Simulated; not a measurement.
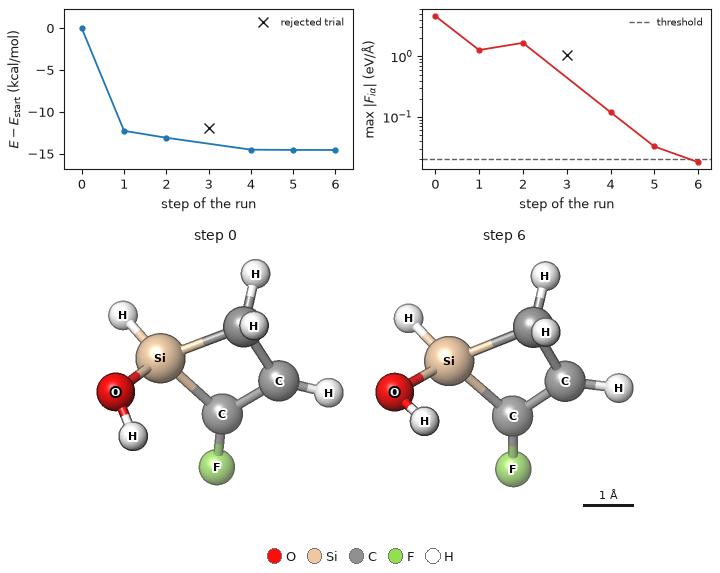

First and last geometry of a relaxation of C₃H₅FOSi, with the history of the run. A ball-and-stick model, seen at a tilt.

The run prepares the start of a later molecular dynamics calculation, from a guessed geometry.

All numbers below come from an electronic-structure code, RKS PBE-D4/STO-3G. Settings: no spin polarisation; force threshold 0.02 eV/Å; at most 40 steps.

### What do the curves and the structures tell?

It converged. The energy falls by 14.5 kcal/mol in 5 accepted moves (6 points after the start). Largest force component: 4.6 eV/Å at the start, 0.018 eV/Å at the end. The line search rejected the trial step at point 3 of the run, counted from 0. An H atom moves most after the best rigid fit: 0.39 Å. By element the largest moves are H 0.39 Å, O 0.23 Å, F 0.19 Å, C 0.11 Å, Si 0.06 Å. Some distances before and after: C–Si 1.857 → 1.912 Å, C–C 1.428 → 1.374 Å, C–H 1.158 → 1.108 Å, C–H 1.058 → 1.105 Å. Among the angles between lasting bonds that change: O–Si–H 114.3° → 104.3°, C–C–H 135.8° → 125.8°, Si–O–H 111.7° → 103.1°. Among other motions, torsion angles change about O–Si by about 30°. Cost: 15 s on 1 thread of Arm Neoverse V2, on a shared host, peak memory 0.14 GiB.

| step | E − E(0), kcal/mol | largest force component, eV/Å | note |
| --- | --- | --- | --- |
| 0 | 0.00 | 4.6317 |  |
| 1 | -12.25 | 1.2732 |  |
| 2 | -13.08 | 1.6711 |  |
| 3 | -11.91 | 1.0727 | rejected |
| 4 | -14.50 | 0.1201 |  |
| 5 | -14.53 | 0.0326 |  |
| 6 | -14.54 | 0.0180 |  |

Limits of the set-up: STO-3G is a minimal basis, so the numbers are rough.
